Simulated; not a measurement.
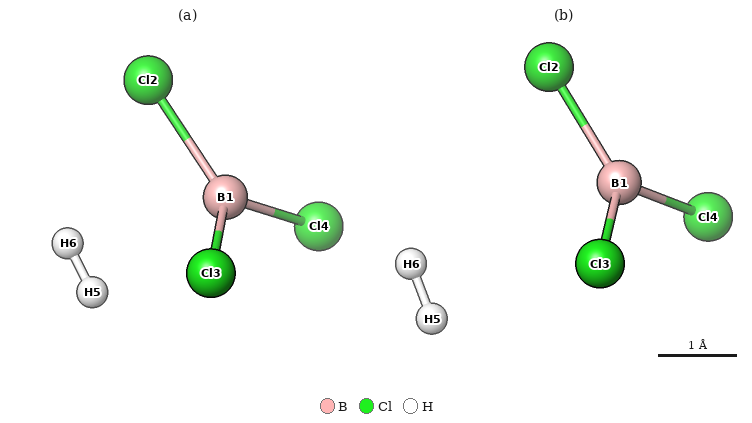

The structure of BH2Cl3 before (left) and after (right) a relaxation, at one scale.

A ball-and-stick model, seen at a tilt.

The run was meant to prepare an end point of a later path (reaction) calculation, from a guessed geometry; whether the relaxed structure still is that end point isn't judged here.

The calculation used an electronic-structure code, RKS B3LYP/def2-SVP. (no spin polarisation; force threshold 0.03 eV/Å; at most 50 steps)

What changed between the two?

The atom that moves furthest after the best rigid fit is H5 (0.67 Å). By element the largest moves are H 0.67 Å, Cl 0.42 Å, B 0.34 Å. Near-neighbour distances that change, for instance: B1–Cl2 1.822 → 1.752 Å, H5–H6 0.716 → 0.760 Å. After 5 geometry steps the energy has fallen by 25.1 kJ/mol. The largest force component goes from 1.6 to 0.014 eV/Å. The run took 20 s on 1 thread of Arm Neoverse V1 (shared host), peak memory 0.15 GiB.

Limits of the set-up: the start holds two separate molecules, 2.4 Å apart at their closest, whose relative position is a soft coordinate and is computed without a dispersion correction.
